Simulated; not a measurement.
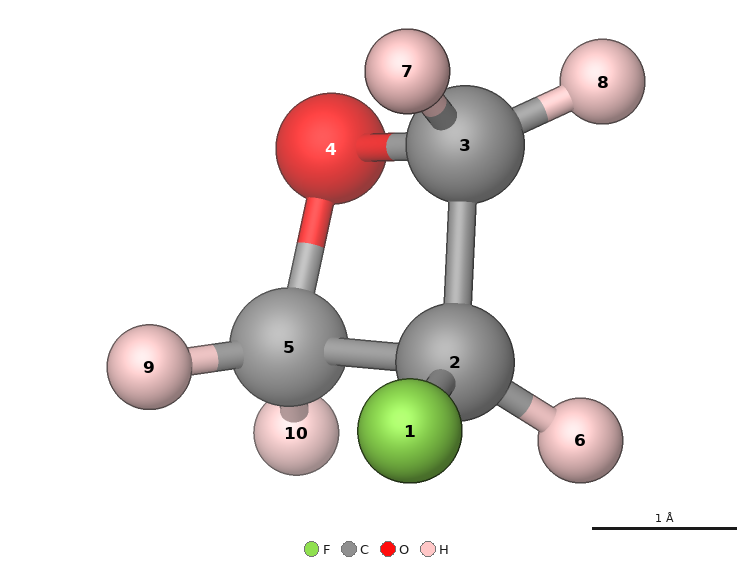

Orthographic view. Atoms fade into the background with distance from the viewer. The computed structure is the end point of a PBE0-D4/def2-TZVP optimisation. No frequency run is at hand to confirm it as a minimum.

Give the geometry as a Z-matrix, atoms in numerical order, with these reference atoms: 2 to 1; 3 to 2, 1; 4 to 3, 2, 1; 5 to 4, 3, 2; 6 to 2, 1, 5; 7 to 3, 4, 5; 8 to 3, 7, 4; 9 to 5, 4, 3; 10 to 5, 9, 4.

```
F  
C    1   1.371
C    2   1.524   1   115.8
O    3   1.435   2    90.9   1  -125.9
C    4   1.435   3    91.5   2    10.2
H    2   1.091   1   108.0   5  -131.4
H    3   1.096   4   112.3   5  -104.5
H    3   1.093   7   110.1   4   125.9
H    5   1.096   4   112.3   3   104.5
H    5   1.093   9   110.1   4  -125.9
```

The PBE0-D4/def2-TZVP relaxation behind this (10 atoms in its input) took 18 s of wall time on 4 threads of Arm Neoverse V2. The host was shared with other jobs. The program was a development build.
